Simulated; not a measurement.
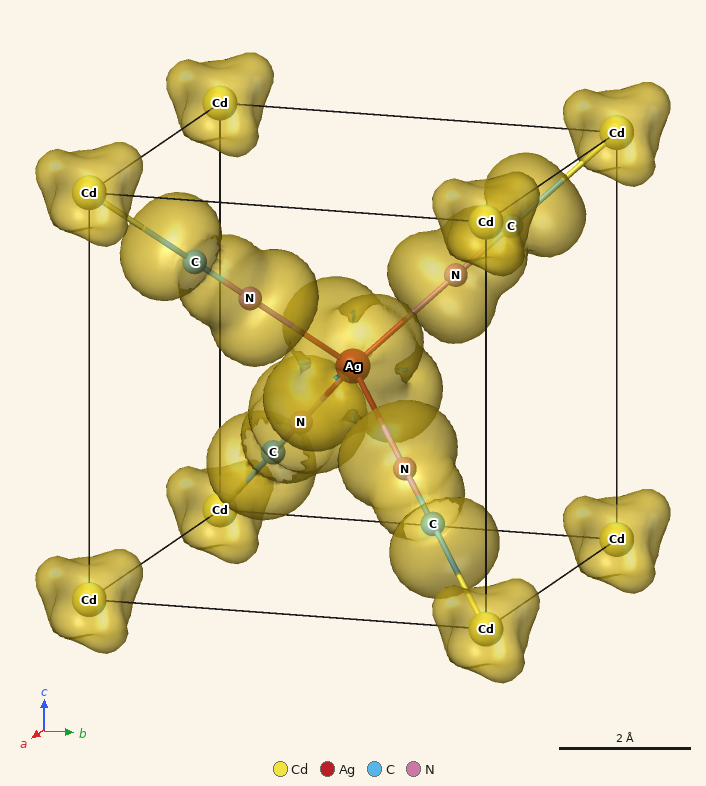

CdAgC4N4. Isosurfaces of the spin density at +0.004 (yellow) and −0.004 e/Å³ (cyan), seen slightly off an axis. Sticks mark near contacts.

Space group P-43m; a structure generated by program, which may or may not match a known phase; spin-polarised.

Method: DFT PBE, scalar-relativistic, plane waves, PAW.

In a PAW calculation such maps are meaningful between the atoms, not at the nuclei.

**Which atoms carry the moments, and with what signs?**

The largest spin moments sit on Ag: +0.4 μB in one cell of 10 atoms: parallel main moments, as they must be, since the calculation's own cell holds one magnetic site. The cell of the calculation (10 atoms) carries 1.0 μB of net spin moment.

The PBE cell relaxation behind this (10 atoms in its input) took 2.7 min (wall time) on one thread of Intel Xeon Platinum 8223CL (Skylake/Cascade Lake), with a peak memory of 0.79 GiB. The host was shared, so the time is rough. The program was a development build.
